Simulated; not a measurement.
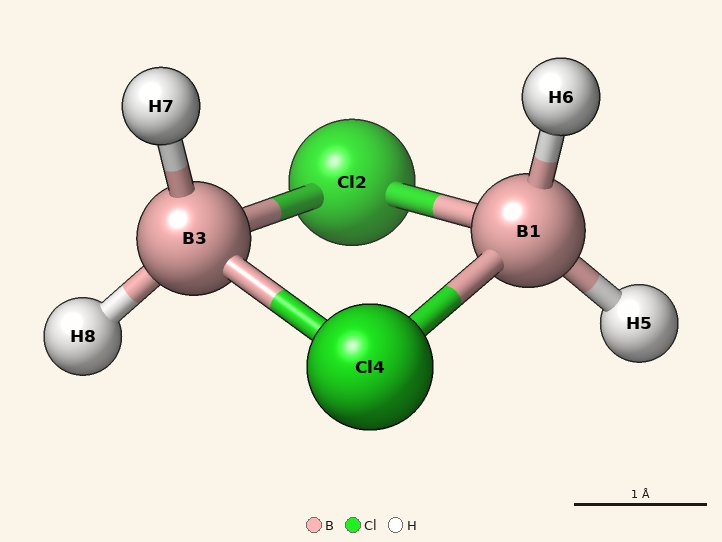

Source: calculation with the program.

Numbered structure. Charge +1, doublet. Geometry: the geometry of the neutral molecule.

Give the bond lengths.

| bond | length (Å) |
| --- | --- |
| B1–Cl2 | 1.951 |
| B1–Cl4 | 1.951 |
| B1–H5 | 1.188 |
| B1–H6 | 1.189 |
| Cl2–B3 | 1.951 |
| B3–Cl4 | 1.951 |
| B3–H7 | 1.189 |
| B3–H8 | 1.188 |

Time and hardware: the PBE-D4/def2-TZVPP run behind this (8 atoms in its input) took 17 s of wall time on 2 threads of AMD EPYC 7R13. The host was shared with other jobs. The program was a development build.
